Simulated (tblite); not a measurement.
## Molecular dynamics, with input and output: C4H9OP

- system: C4H9OP, SMILES CCPC(C)=O
- method: GFN2-xTB Langevin dynamics, gas phase (tblite 0.8.0)

It belongs to a series of runs on one base structure; here: propenyl replaced by COCH3.

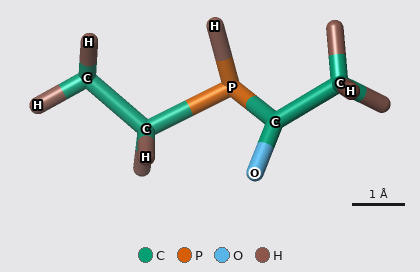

The input geometry (stick view, seen at a tilt). Bond lengths as drawn: C–C 1.50 to 1.52 Å, C–H 1.09 Å, C–O 1.20 Å, C–P 1.86 Å and H–P 1.40 Å.

**Input**
```
{"job": {"kind": "md", "xc": "GFN2-xTB", "basis": "xTB", "temperature": 600, "steps": 2000, "every": 50}, "charge": 0, "multiplicity": 1}
C      2.430587    -0.515839     0.026988
C      1.381293     0.137341    -0.863252
P     -0.236809    -0.777735    -0.828452
C     -1.374981     0.642875    -0.442976
C     -2.736780     0.227473     0.034733
O     -1.046634     1.784341    -0.638989
H      3.379112     0.009748    -0.065829
H      2.585097    -1.556277    -0.254970
H      2.122845    -0.485894     1.071124
H      1.191955     1.172217    -0.563230
H      1.726781     0.148739    -1.901053
H     -0.195499    -1.151960     0.518585
H     -2.682687    -0.685713     0.623028
H     -3.346147     0.030158    -0.847448
H     -3.202548     1.028516     0.604175
```

The first line tells a small driver script what to run in tblite; the rest is the geometry in Å.

Run as:
```bash
OMP_NUM_THREADS=1 python <driver script> task.json out
```

**What the program printed**
```
t/fs     T/K      E/eV
    0.0   478.5   -536.41462
   25.0   287.1   -535.45704
   50.0   453.5   -535.67312
   75.0   301.0   -535.48187
  100.0   377.5   -535.62498
  125.0   439.5   -535.69330
  150.0   377.7   -535.67817
  175.0   485.7   -535.70111
  200.0   555.2   -535.70767
  225.0   469.0   -535.68661
  250.0   387.4   -535.42132
  275.0   498.7   -535.42535
  300.0   424.6   -535.19187
  325.0   564.9   -535.46357
  350.0   697.4   -535.67084
  375.0   507.0   -535.43970
  400.0   760.8   -535.58291
  425.0   614.7   -535.39045
  450.0   643.2   -535.73134
  475.0   644.5   -535.84141
  500.0   681.4   -535.43763
  525.0   653.7   -535.30940
  550.0   555.4   -535.23518
  575.0   680.3   -535.36799
  600.0   722.8   -535.38156
  625.0   716.7   -535.48353
  650.0   742.0   -535.44663
  675.0   503.1   -535.18135
  700.0   726.1   -535.52383
  725.0   610.6   -535.38107
  750.0   652.5   -535.61849
  775.0   717.7   -535.50488
  800.0   536.9   -535.41155
  825.0   599.6   -535.76096
  850.0   353.7   -535.56622
  875.0   438.4   -535.64677
  900.0   641.2   -535.64271
  925.0   626.5   -535.27281
  950.0   629.3   -534.93472
  975.0   580.4   -535.18367
 1000.0   608.7   -535.30827
```

**Trajectory as extended XYZ (Å, eV, eV/Å), 7 of the 41 frames kept, from step=0 to step=40**
```
15
Properties=species:S:1:pos:R:3:forces:R:3 step=0 time_fs=0.0 energy=-536.41462 temperature=478.5
C     2.4306   -0.5158    0.0270    0.0035  -0.0025   0.0024
C     1.3813    0.1373   -0.8633   -0.0028  -0.0002  -0.0005
P    -0.2368   -0.7777   -0.8285   -0.0067   0.0008   0.0066
C    -1.3750    0.6429   -0.4430    0.0057  -0.0001  -0.0034
C    -2.7368    0.2275    0.0347    0.0002   0.0017  -0.0069
O    -1.0466    1.7843   -0.6390    0.0018   0.0018   0.0011
H     3.3791    0.0097   -0.0658   -0.0027  -0.0018   0.0009
H     2.5851   -1.5563   -0.2550    0.0034   0.0033  -0.0037
H     2.1228   -0.4859    1.0711    0.0057  -0.0020  -0.0023
H     1.1920    1.1722   -0.5632   -0.0012  -0.0006   0.0027
H     1.7268    0.1487   -1.9011   -0.0001   0.0019  -0.0028
H    -0.1955   -1.1520    0.5186    0.0037   0.0004   0.0055
H    -2.6827   -0.6857    0.6230   -0.0059   0.0001  -0.0030
H    -3.3461    0.0302   -0.8474   -0.0023  -0.0050   0.0024
H    -3.2025    1.0285    0.6042   -0.0024   0.0022   0.0009
15
Properties=species:S:1:pos:R:3:forces:R:3 step=7 time_fs=175.0 energy=-535.70111 temperature=485.7
C     1.9046   -0.4311    0.2495   -0.0708   1.0694   0.8217
C     1.1037    0.1535   -0.8864   -0.2389  -0.2678  -0.3802
P    -0.5405   -0.6811   -1.0609   -0.7079   0.2095  -1.1077
C    -1.5129    0.7784   -0.4354   -2.4155  -4.6558  -0.2069
C    -2.9912    0.4122   -0.2507    1.0752   2.0914  -1.1860
O    -1.1091    1.8534   -0.3044    1.7761   3.8581   0.3340
H     2.8771    0.0292    0.3670    0.5662  -0.2509  -0.6376
H     1.9415   -1.5058    0.1090    0.2526   0.0374   0.3490
H     1.4642   -0.1252    1.2038   -0.5048  -0.6336  -0.0086
H     0.7730    1.2022   -0.8868    0.5052   0.0519   0.7018
H     1.6330    0.0592   -1.8347    0.1160  -0.3922  -0.1567
H    -0.8917   -1.6321   -0.0573    0.6804   0.7490   0.1858
H    -3.1291   -0.6107   -0.2444   -0.3661  -1.9409   0.1419
H    -3.4809    0.8503   -1.1409   -0.0391  -0.1795   0.5117
H    -3.3060    0.9124    0.6318   -0.6287   0.2538   0.6379
15
Properties=species:S:1:pos:R:3:forces:R:3 step=13 time_fs=325.0 energy=-535.46357 temperature=564.9
C     1.5834   -0.4707   -0.1140   -0.0327  -2.8840   3.8704
C     1.2018   -0.3735   -1.5011   -1.5885  -1.6020  -2.1773
P    -0.7528   -0.6342   -1.7089    1.2711  -0.0086  -0.7614
C    -1.2867    0.5084   -0.4006    2.2074   0.7816  -0.4652
C    -2.6683    0.5419    0.0787    0.3963  -1.9401  -0.0349
O    -0.4315    1.3258   -0.1031   -0.8741   0.3175   0.3573
H     2.5627   -0.8765    0.1574    0.5026   0.5429  -0.8616
H     0.9879   -1.3083    0.5250    0.3882   1.6002  -1.5359
H     1.4340    0.4211    0.4298   -0.0440   0.9461   0.4695
H     1.5408    0.5119   -2.0404   -0.3624   0.1474   0.3111
H     1.6028   -1.2363   -2.0757   -0.1978   0.2246   0.1016
H    -0.9559   -1.7808   -0.9322    0.2646  -0.0105   0.0569
H    -3.0797   -0.4804   -0.0329   -0.3144   0.7600  -0.0825
H    -3.0984    1.2925   -0.5222   -1.1255   0.6242  -0.4275
H    -2.5917    0.8042    1.0971   -0.4909   0.5005   1.1795
15
Properties=species:S:1:pos:R:3:forces:R:3 step=20 time_fs=500.0 energy=-535.43763 temperature=681.4
C     1.2071   -1.0163    0.1859    3.9596   0.6376   0.2951
C     1.0761   -0.5493   -1.2822   -1.0073   2.1511   1.9788
P    -0.7451   -0.2527   -1.5572    0.4055  -0.4030  -1.0991
C    -1.1358    0.7147   -0.0520   -0.5324  -0.3594  -0.5590
C    -2.5708    0.6074    0.3243   -0.4117  -0.8512  -0.6721
O    -0.3440    1.5343    0.3105    0.3186   0.6369   0.6713
H     2.2338   -1.5815    0.3592   -0.8844   1.6743  -0.5442
H     0.6677   -1.8714    0.4497   -2.0761  -0.4135   0.3729
H     1.2217   -0.1179    0.8675   -0.3942  -1.4519  -0.4932
H     1.4562    0.5314   -1.4464    0.1595  -1.8165   0.2340
H     1.4909   -1.3035   -1.8740    0.4588  -0.5522  -1.4043
H    -1.1425   -1.5332   -1.2212   -0.3167  -0.1331   0.3662
H    -2.9159    1.0314    1.2121    0.2130   0.5021   1.9370
H    -2.9674   -0.3984    0.2157    0.3434  -0.3847   0.2185
H    -3.1598    1.1453   -0.3766   -0.2356   0.7635  -1.3019
15
Properties=species:S:1:pos:R:3:forces:R:3 step=27 time_fs=675.0 energy=-535.18135 temperature=503.1
C     1.6374   -1.0234   -0.2035   -1.9586  -0.6103   2.7444
C     0.8297   -0.3313   -1.2073   -0.6646   1.1596  -1.7881
P    -1.0411   -0.3490   -1.0800   -0.7976  -0.8024   0.6829
C    -1.6316    1.3518   -0.5536    1.1723  -0.8530   0.1955
C    -2.8935    1.6151    0.1312   -2.9472  -0.4158   3.0487
O    -0.8604    2.2172   -0.8687    0.3058   1.0830  -0.2504
H     2.6182   -1.3624   -0.4122    0.3919  -0.6691  -0.8577
H     0.8999   -1.7779    0.2181    1.4890  -0.0884  -0.4400
H     1.7533   -0.3651    0.6067    0.4004   1.0559   1.5399
H     1.1237    0.6793   -1.5273    0.0753  -0.0141   0.4276
H     0.9848   -0.9478   -2.0554   -0.1616  -0.5034  -1.6876
H    -1.1817   -0.9960    0.1998    0.0798   0.4331  -0.5533
H    -3.1259    0.9616    1.1345    1.1967   1.1227  -2.0507
H    -3.8349    1.3194   -0.4193    1.2052   0.5851  -0.0443
H    -2.9767    2.6978    0.5168    0.2132  -1.4830  -0.9669
15
Properties=species:S:1:pos:R:3:forces:R:3 step=33 time_fs=825.0 energy=-535.76096 temperature=599.6
C     1.0195   -1.4379    1.0613    0.8660  -1.5322  -0.2069
C     0.6791   -0.9677   -0.3423   -1.8144  -0.7126   0.3364
P    -1.2456   -0.8114   -0.5601    1.1791   0.0153  -0.5896
C    -1.1029    0.9631   -1.0872   -1.4578   2.5169   0.9474
C    -2.1496    1.9863   -0.5274   -1.4917  -0.7872   1.3946
O    -0.1999    1.4543   -1.7010    0.7288  -0.8149  -0.6351
H     2.1279   -1.4399    1.1186   -0.5295   0.1741   0.2850
H     0.7409   -2.5265    1.1548   -0.0161   1.0902   0.1964
H     0.6028   -0.8540    1.8925    0.0893  -0.1810  -0.5217
H     1.0218    0.0246   -0.5010    0.6477   0.6579  -0.3664
H     1.0322   -1.6745   -1.1093    0.0141   0.3715   0.3254
H    -1.5194   -0.5646    0.7767   -0.0798   0.3142   0.1441
H    -1.8361    2.1932    0.5138    0.0589  -0.4582  -0.1706
H    -3.1996    1.5309   -0.4137    1.4290   0.5216  -0.4032
H    -2.2418    3.0324   -0.8959    0.3764  -1.1757  -0.7359
15
Properties=species:S:1:pos:R:3:forces:R:3 step=40 time_fs=1000.0 energy=-535.30827 temperature=608.7
C     0.9162   -1.6437    1.5001   -2.5022   1.5176  -0.0984
C     0.7347   -1.1722    0.0203   -0.1265   0.4996   1.0157
P    -0.9607   -0.4626   -0.2224    0.3687   0.8817  -1.0453
C    -0.4345    1.0400   -1.3979   -0.1076  -3.6162  -0.4918
C    -0.9811    2.2401   -0.8196    2.0373   1.8979   0.8806
O     0.1538    0.7812   -2.4368   -0.8610   0.9188   1.7371
H     1.4184   -2.5545    1.4578    1.0443  -1.1139   0.5294
H    -0.0858   -1.7859    2.0484    0.9427  -0.2875  -1.2149
H     1.3101   -0.8567    2.1390    0.8260  -0.1711  -0.3875
H     1.5865   -0.5774   -0.3723   -0.6205  -0.0684   0.4462
H     0.5763   -1.9688   -0.6635    0.7020  -1.3938  -0.4140
H    -1.0523    0.2511    0.9569    0.1417   0.3903   0.2584
H    -1.6132    2.0703    0.0872    0.5452   0.3150  -1.0533
H    -1.4255    2.8353   -1.5991   -0.2718   0.5336   0.0580
H     0.0551    2.7417   -0.5112   -2.1182  -0.3034  -0.2201
```

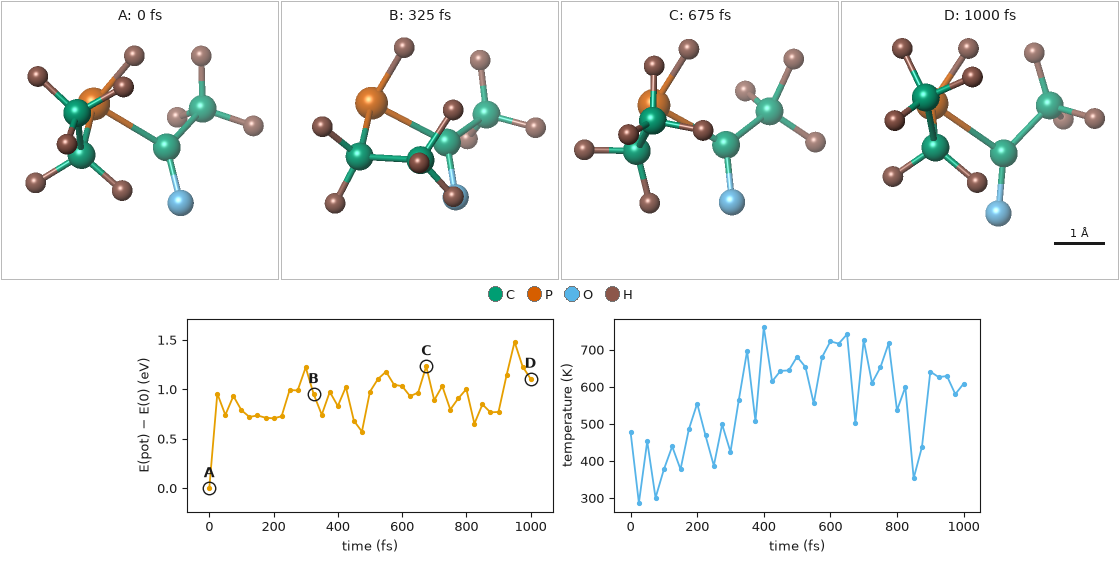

Frames of the molecular dynamics (ball-and-stick, seen at a tilt) above the curves, on which the letters mark them. The trajectory kept here has 41 frames over 1000 fs. The temperature starts at 478 K, ranges from 287 to 761 K and averages 618 K over the second half. The potential energy ends 1.106 eV above its first value. After an unweighted best fit of the last frame on the first, the root-mean-square displacement is 0.51 Å, and O6 has moved furthest (0.99 Å).

**Results in brief**

- outcome: finished
- mean temperature over the second half: 618 K
- trajectory: 41 frames kept, 1000 fs
- hardware: 1 CPU thread, shared host
- wall time: 27 s
- peak memory: 0.18 GiB

Hardware: one thread of Intel Xeon at 2.5 GHz. The machine was shared with other jobs.
